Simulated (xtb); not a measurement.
# CH3F3Si (SMILES FC(F)(F)[SiH3]): GFN2-xTB

What is the vertical ionisation energy of CH3F3Si at GFN2-xTB? 

The results are computed with xtb 6.7.1 later snapshot.

**1. The molecule**

CH3F3Si has 8 atoms, charge 0, and is taken as a singlet. As SMILES, `FC(F)(F)[SiH3]`. The shape is that of a GFN2-xTB optimisation.

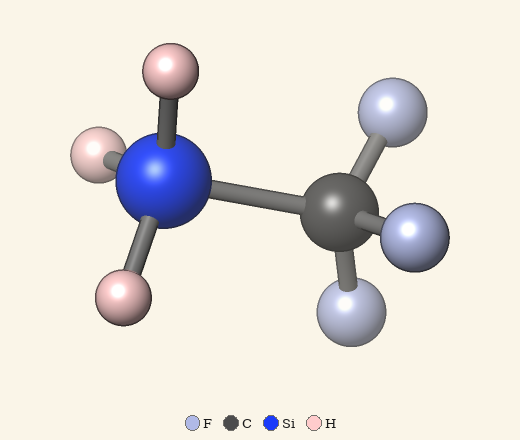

Viewed from a chosen angle; fluorine light blue, carbon dark grey, silicon blue, hydrogen pink.

**2. Energy and one-electron properties at GFN2-xTB**

The input, detailed.inp:

```
$cube
   step=0.5
$write
   density=true
$end
```

The input, coord:

```
$coord
      0.748860668667     -1.969699334220      2.906927902989  f
      1.131265647246     -1.206438952484      0.505237176680  c
      1.031261340731     -3.312387540289     -0.927534273750  f
      3.544918339924     -0.395198424443      0.398732212296  f
     -1.277889497256      1.362265768720     -0.570772878682  si
     -0.886867367548      3.446614786921      1.188524348822  h
     -0.554842487451      1.934399250212     -3.167237676657  h
     -3.736687747051      0.140425548321     -0.333857914438  h
$end
```

The run is started by

```bash
$ xtb -I detailed.inp -- coord > run.log 2> xtb.err
```

Log:

```text
* xtb version 6.7.1
[...]
          :  # basis functions                  29          :
[...]
          :  # electrons                        32          :
[...]
          :  Hamiltonian                  GFN2-xTB          :
[...]
          :  net charge                          0          :
          :  unpaired electrons                  0          :
[...]
   *** convergence criteria satisfied after 11 iterations ***
[...]
         ::                     SUMMARY                     ::
         :::::::::::::::::::::::::::::::::::::::::::::::::::::
         :: total energy             -19.599796622570 Eh    ::
         :: gradient norm              0.000447650584 Eh/a0 ::
         :: HOMO-LUMO gap              5.558318169561 eV    ::
         ::.................................................::
         :: SCC energy               -19.666891659718 Eh    ::
         :: -> isotropic ES            0.054660161422 Eh    ::
         :: -> anisotropic ES         -0.000410008642 Eh    ::
         :: -> anisotropic XC         -0.018074078205 Eh    ::
         :: -> dispersion             -0.003759241036 Eh    ::
         :: repulsion energy           0.067095037149 Eh    ::
         :: add. restraining           0.000000000000 Eh    ::
         :: total charge              -0.000000000000 e     ::
         :::::::::::::::::::::::::::::::::::::::::::::::::::::
[...]
        16        2.0000           -0.4425282             -12.0418 (HOMO)
        17                         -0.2382637              -6.4835 (LUMO)
[...]
     #   Z          covCN         q      C6AA      α(0)
     1   9          0.793    -0.227    11.521     4.009
     2   6          3.216     0.346    20.623     7.387
     3   9          0.793    -0.227    11.521     4.010
     4   9          0.793    -0.227    11.520     4.009
     5  14          3.638     0.457    98.685    19.053
     6   1          0.920    -0.040     3.865     3.075
     7   1          0.920    -0.040     3.865     3.075
     8   1          0.920    -0.040     3.866     3.075
[...]
     #   Z sym  total        # sym  WBO       # sym  WBO       # sym  WBO
 ---------------------------------------------------------------------------
     1   9      1.061 --     2      0.959
     2   6      3.702 --     4      0.959     1      0.959     3      0.959
                             5      0.745
     3   9      1.061 --     2      0.959
     4   9      1.061 --     2      0.959
     5  14      3.507 --     6      0.904     7      0.904     8      0.904
                             2      0.745
     6   1      0.998 --     5      0.904
     7   1      0.998 --     5      0.904
     8   1      0.998 --     5      0.904
 ---------------------------------------------------------------------------
[...]
molecular dipole:
                 x           y           z       tot (Debye)
 q only:       -1.195       1.274      -0.534
   full:       -1.044       1.113      -0.466       4.056
molecular quadrupole (traceless):
[...]
          | TOTAL ENERGY              -19.599796622570 Eh   |
          | GRADIENT NORM               0.000447650584 Eh/α |
          | HOMO-LUMO GAP               5.558318169561 eV   |
           -------------------------------------------------
[...]
```

Standard error:

```text
normal termination of xtb
```

It took 0.15 s on 1 thread of Arm Neoverse V2, shared host.

Atomic charges (e):

```tsv
atom	Mulliken
F1	-0.227
C2	+0.346
F3	-0.227
F4	-0.227
Si5	+0.457
H6	-0.040
H7	-0.040
H8	-0.040
```

**3. The doublet cation, same level**

The input, detailed.inp:

```
$cube
   step=0.4
$write
   density=true
   spin density=true
$end
```

The input, struc.tmol:

```
$coord
      0.748860668667     -1.969699334220      2.906927902989  f
      1.131265647246     -1.206438952484      0.505237176680  c
      1.031261340731     -3.312387540289     -0.927534273750  f
      3.544918339924     -0.395198424443      0.398732212296  f
     -1.277889497256      1.362265768720     -0.570772878682  si
     -0.886867367548      3.446614786921      1.188524348822  h
     -0.554842487451      1.934399250212     -3.167237676657  h
     -3.736687747051      0.140425548321     -0.333857914438  h
$end
```

The run is started by

```bash
$ xtb --sp -I detailed.inp --chrg 1 --uhf 1 --gfn 2 -P 1 -- struc.tmol > xtb.out
```

Log:

```text
* xtb version 6.7.1
[...]
          :  # basis functions                  29          :
[...]
          :  # electrons                        31          :
[...]
          :  Hamiltonian                  GFN2-xTB          :
[...]
          :  net charge                          1          :
          :  unpaired electrons                  1          :
[...]
   *** convergence criteria satisfied after 20 iterations ***
[...]
         ::                     SUMMARY                     ::
         :::::::::::::::::::::::::::::::::::::::::::::::::::::
         :: total energy             -19.030468874644 Eh    ::
         :: gradient norm              0.116765431963 Eh/a0 ::
         :: HOMO-LUMO gap              5.972620849786 eV    ::
         ::.................................................::
         :: SCC energy               -19.097563911793 Eh    ::
         :: -> isotropic ES            0.167622297270 Eh    ::
         :: -> anisotropic ES          0.003161890359 Eh    ::
         :: -> anisotropic XC         -0.020693216272 Eh    ::
         :: -> dispersion             -0.002991643013 Eh    ::
         :: repulsion energy           0.067095037149 Eh    ::
         :: add. restraining           0.000000000000 Eh    ::
         :: total charge               1.000000000005 e     ::
         :::::::::::::::::::::::::::::::::::::::::::::::::::::
[...]
        16        1.1799           -0.6923821             -18.8407 (HOMO)
        17                         -0.4728923             -12.8681 (LUMO)
[...]
     #   Z          covCN         q      C6AA      α(0)
     1   9          0.793    -0.078    10.044     3.744
     2   6          3.216     0.397    19.811     7.240
     3   9          0.793    -0.078    10.044     3.744
     4   9          0.793    -0.077    10.044     3.744
     5  14          3.638     0.554    96.309    18.822
     6   1          0.920     0.094     1.843     2.123
     7   1          0.920     0.094     1.843     2.123
     8   1          0.920     0.094     1.842     2.123
[...]
     #   Z sym  total        # sym  WBO       # sym  WBO       # sym  WBO
 ---------------------------------------------------------------------------
     1   9      1.227 --     2      1.058
     2   6      3.678 --     4      1.058     1      1.058     3      1.058
                             5      0.456
     3   9      1.227 --     2      1.058
     4   9      1.227 --     2      1.058
     5  14      2.991 --     7      0.831     6      0.831     8      0.830
                             2      0.456
     6   1      0.921 --     5      0.831
     7   1      0.922 --     5      0.831
     8   1      0.921 --     5      0.830
 ---------------------------------------------------------------------------
[...]
molecular dipole:
                 x           y           z       tot (Debye)
 q only:       -1.158       1.234      -0.517
   full:       -1.046       1.114      -0.467       4.062
molecular quadrupole (traceless):
[...]
          | TOTAL ENERGY              -19.030468874644 Eh   |
          | GRADIENT NORM               0.116765431963 Eh/α |
          | HOMO-LUMO GAP               5.972620849786 eV   |
           -------------------------------------------------
[...]
```

Standard error:

```text
normal termination of xtb
```

It took 0.36 s on 1 thread of Arm Neoverse V2, shared host.

Atomic charges (e):

```tsv
atom	Mulliken
F1	-0.077
C2	+0.397
F3	-0.078
F4	-0.077
Si5	+0.554
H6	+0.094
H7	+0.094
H8	+0.094
```

**4. Summary of results**

Level: GFN2-xTB.

| quantity | value |
| --- | --- |
| singlet CH3F3Si: total energy | -19.59980 Eh |
| singlet CH3F3Si: dipole moment | 4.06 D |
| singlet CH3F3Si: HOMO energy | -12.04 eV |
| singlet CH3F3Si: LUMO energy | -6.48 eV |
| singlet CH3F3Si: HOMO–LUMO gap | 5.56 eV |
| singlet CH3F3Si: dispersion energy | -9.87 kJ/mol |
| singlet CH3F3Si: mean polarisability (D4 model) | 47.7 bohr³ |
| doublet cation: total energy | -19.03047 Eh |
| doublet cation: HOMO energy (partly filled) | -18.84 eV |
| doublet cation: LUMO energy | -12.87 eV |
| doublet cation: dispersion energy | -7.85 kJ/mol |
| doublet cation: mean polarisability (D4 model) | 43.7 bohr³ |
| vertical ionisation energy (to the doublet cation) | 15.492 eV |

What this shows: Removing an electron at fixed nuclei costs 15.49 eV (1495 kJ/mol). xTB total energies overstate such differences by several eV unless an empirical shift is taken off; none is applied here. Mulliken charges (singlet CH3F3Si) run from -0.23 on F3 to +0.46 on Si5. Mulliken charges (doublet cation) run from -0.08 on F3 to +0.55 on Si5.
